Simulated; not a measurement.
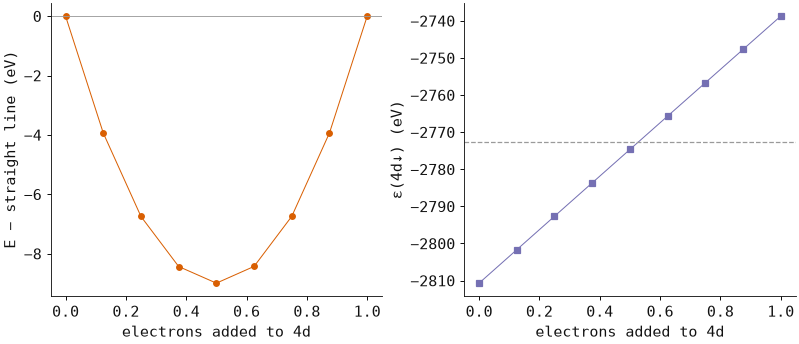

Theory: scalar-relativistic Kohn-Sham, LDA (Slater exchange, Perdew-Wang correlation), spin-polarised, spherical densities, point nucleus (computed with the in-house radial solver). The occupation of the 4d shell is varied from Np⁴⁹⁺ ([Kr] 4d8 (high spin)) to Np⁴⁸⁺ ([Kr] 4d9 (high spin)), with spherical fractional occupations. The plot shows the total energy less the straight line between the end points, and the eigenvalue of 4d↓ (the dashed line is minus the energy to take the whole electron out).

What does the shape say about the method?

Answer. The curve is convex (below the straight line), with the largest deviation among the points computed, −8.99 eV, at 0.5. The end points differ by 2773 eV, the energy to take the electron out. The eigenvalue, which is the slope of the energy (Janak's theorem), moves from −2811 eV at 0 to −2739 eV at 1; for a straight line it would stay constant, and a parabola would sag by an eighth of this change, scaled to a whole electron, 8.99 eV. Convexity is the mark of the delocalisation error, which puts fractional charges too low; for p, d and f shells the spherical spreading of the fraction adds to it.

Run times: 9 timed runs behind this took 0.15 to 0.18 s of wall time each (median 0.16 s), on one thread (processor not recorded).
